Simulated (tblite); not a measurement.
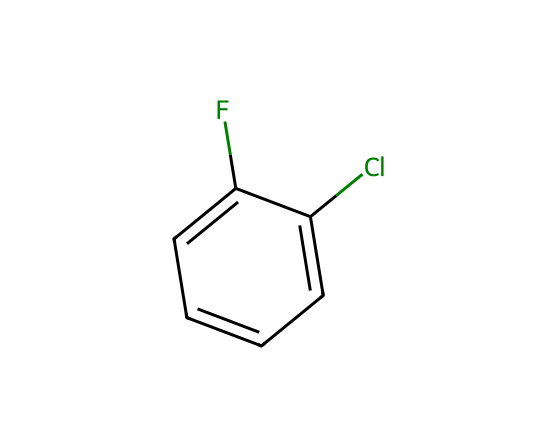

Figure made from data computed with tblite.

A structural formula.

Transcribe the drawing into SMILES.

Fc1ccccc1Cl

What is the molecular formula?

C6H4ClF.

An optimisation with GFN2-xTB gave a structure of which point group?

Cs.
